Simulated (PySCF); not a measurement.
# One shape, several levels: C2H5FInN

Aim: a comparison of 3 runs (B3LYP/STO-3G, PBE0/def2-SVP, MP2/def2-SVP) of C2H5FInN. 

Program for the calculation: PySCF 2.14.0.

## (1) The structure to begin with

C2H5FInN: 10 atoms, total charge 0, spin state singlet. The shape comes from GFN2-xTB, which is rough for such elements, and wasn't checked as a minimum.

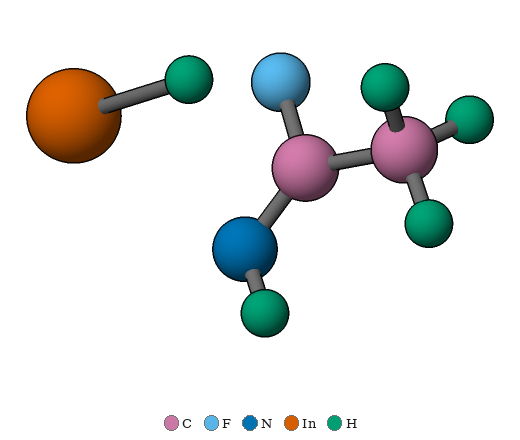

Viewed from a chosen angle; carbon pink, fluorine blue, nitrogen blue, indium orange, hydrogen teal.

## (2) Energy and forces at B3LYP/STO-3G (run 1)

Contents of input.py:

```python
import pyscf.grad
from pyscf import gto, dft

molecule = gto.M(
    atom='''
C     -0.555050    -2.309774     0.204525
C     -0.915289     0.439267    -0.107525
F     -1.485948     1.096910    -2.515414
N     -0.976818     2.243180     1.438365
In     2.096084     4.788320    -1.715153
H     -2.117835    -3.324898    -0.668226
H      1.177054    -2.813481    -0.784180
H     -0.381025    -2.812687     2.185865
H     -0.572115     1.721616     3.238178
H      3.730924     0.971565    -1.276434
''',
    verbose=4,
    unit='bohr',
    max_memory=1860,
    basis='sto-3g',
)

mf = dft.RKS(molecule)
mf.xc = 'b3lyp'
mf.grids.level = 5
mf.conv_tol = 1e-10
mf.kernel()
if not mf.converged:
    mf = mf.newton().run(mf.mo_coeff, mf.mo_occ)

energy = mf.e_tot
print('Final energy', energy)
grad = mf.Gradients().kernel()
dip = mf.dip_moment()
pop, q = mf.mulliken_pop()
```

The run is started by

```
$ OMP_NUM_THREADS=1 python input.py
```

Standard output:

```text
PySCF version 2.14.0

[... 82 lines left out ...]
converged SCF energy = -5915.38021676822
Final energy -5915.380216768217
[... 12 lines left out ...]
Dipole moment(X, Y, Z, Debye): -1.48098, -2.31349,  1.30537
[... 63 lines left out ...]
charge of    9H =     -0.31489
```

Run time: 36 s. Hardware: 1 thread of Intel Xeon at 2.70GHz, shared host; peak memory 0.54 GiB.

## (3) Energy and forces at PBE0/def2-SVP (core potential) (run 2)

Contents of job.py:

```python
import pyscf.grad
from pyscf import gto, dft

molecule = gto.M(
    atom='''
C     -0.555050    -2.309774     0.204525
C     -0.915289     0.439267    -0.107525
F     -1.485948     1.096910    -2.515414
N     -0.976818     2.243180     1.438365
In     2.096084     4.788320    -1.715153
H     -2.117835    -3.324898    -0.668226
H      1.177054    -2.813481    -0.784180
H     -0.381025    -2.812687     2.185865
H     -0.572115     1.721616     3.238178
H      3.730924     0.971565    -1.276434
''',
    charge=0,
    verbose=3,
    ecp={'In': 'def2-svp'},
    max_memory=1860,
    unit='bohr',
    basis='def2-svp',
)

myscf = dft.RKS(molecule, xc='pbe0')
myscf.grids.level = 5
myscf.conv_tol = 1e-10
myscf.kernel()
if not myscf.converged:
    myscf = myscf.newton().run(myscf.mo_coeff, myscf.mo_occ)

energy = myscf.e_tot
print('E(%s) = %.9f' % ('PBE0', energy))
grad = myscf.Gradients().kernel()
myscf.analyze()
```

The run is started by

```
$ OMP_NUM_THREADS=1 python job.py
```

Standard output:

```text
converged SCF energy = -423.483673521368
[... 12 lines left out ...]
MO #3   energy= -10.3866028404951  occ= 2
[... 12 lines left out ...]
MO #16  energy= -0.739869964995442 occ= 2
[... 12 lines left out ...]
MO #29  energy= -0.0168241413930308 occ= 0
[... 12 lines left out ...]
MO #42  energy= 0.331680177948126  occ= 0
[... 12 lines left out ...]
MO #55  energy= 0.666710535237119  occ= 0
[... 12 lines left out ...]
MO #68  energy= 1.3436995635621    occ= 0
[... 12 lines left out ...]
MO #81  energy= 1.83575113948191   occ= 0
[... 12 lines left out ...]
MO #94  energy= 2.80983013315071   occ= 0
[... 12 lines left out ...]
MO #107 energy= 61.1850721229054   occ= 0
[... 11 lines left out ...]
Dipole moment(X, Y, Z, Debye): -1.57365, -1.88487,  1.93710
```

Wall time 56 s (1 thread of Intel Xeon at 2.70GHz, shared host); peak memory 1.1 GiB.

## (4) Energy and forces at MP2/def2-SVP (core potential) (run 3)

Contents of calc.py:

```python
from pyscf import gto, mp

system = gto.Mole()
system.atom = '''
C       -0.293720      -1.222280       0.108230
C       -0.484350       0.232450      -0.056900
F       -0.786330       0.580460      -1.331100
N       -0.516910       1.187040       0.761150
In       1.109200       2.533870      -0.907620
H       -1.120710      -1.759460      -0.353610
H        0.622870      -1.488830      -0.414970
H       -0.201630      -1.488410       1.156710
H       -0.302750       0.911040       1.713570
H        1.974320       0.514130      -0.675460
'''
system.verbose = 4
system.basis = 'def2-svp'
system.ecp = {'In': 'def2-svp'}
system.max_memory = 1860
system.build()

hf = system.RHF()
hf.conv_tol = 1e-10
hf.kernel()
if not hf.converged:
    hf = hf.newton().run(hf.mo_coeff, hf.mo_occ)

pt = mp.MP2(hf, frozen=8).run()
e_tot = pt.e_tot
print(f'total energy: {e_tot:.8f} hartree')
grad = pt.nuc_grad_method().kernel()
hf.analyze()
```

The run is started by

```
$ OMP_NUM_THREADS=1 python calc.py
```

Standard output:

```text
PySCF version 2.14.0

[... 89 lines left out ...]
Total Energy =                        -421.523098032635232
[... 15 lines left out ...]
MO #9   energy= -1.64394222969737  occ= 2
[... 13 lines left out ...]
MO #23  energy= -0.598914087768381 occ= 2
[... 13 lines left out ...]
MO #37  energy= 0.326549254286839  occ= 0
[... 13 lines left out ...]
MO #51  energy= 0.736493160527502  occ= 0
[... 13 lines left out ...]
MO #65  energy= 1.41412122151185   occ= 0
[... 13 lines left out ...]
MO #79  energy= 2.04729042143047   occ= 0
[... 13 lines left out ...]
MO #93  energy= 3.11634417616662   occ= 0
[... 13 lines left out ...]
MO #107 energy= 61.7013196543067   occ= 0
[... 120 lines left out ...]
Dipole moment(X, Y, Z, Debye): -1.75182, -2.37152,  2.22431
```

It took 44 s on 1 thread of Intel Xeon at 2.70GHz, shared host; peak memory 1.2 GiB.

## (5) Overview of the runs

```csv
run,level,core potential,integration grid,energy (Eh),dipole moment (D) of the reference,HOMO energy (eV),LUMO energy (eV),wall time
1,B3LYP/STO-3G,–,5,-5915.380217,3.04,-1.13,2.04,36 s
2,PBE0/def2-SVP (core potential),def2-svp,5,-423.483674,3.13,-5.12,-1.10,56 s
3,MP2/def2-SVP (core potential),def2-svp,–,-422.225146,3.69,-7.14,1.38,44 s
```

## (6) Outcome

| quantity | value |
| --- | --- |
| run 3: total energy | -422.22515 Eh |
| run 3: dipole moment (Hartree–Fock density) | 3.69 D |
| run 3: HOMO energy (Hartree–Fock orbitals) | -7.14 eV |
| run 3: LUMO energy (Hartree–Fock orbitals) | 1.38 eV |
| run 3: HOMO–LUMO gap (Hartree–Fock orbitals) | 8.53 eV |
| run 3: correlation energy (8 core orbitals frozen) | -702.0 mEh |
| run 3: largest force on an atom | 1.404 eV/Å |

In words: Totals of different functionals can't be ranked against each other. Some runs of one species differ in core potentials or relativity; totals across that change don't compare. In run 1 the basis is minimal, so the values are rough. In run 1 relativity is left out where basis or elements ask for it. All runs together took 2.3 min, the longest 56 s.
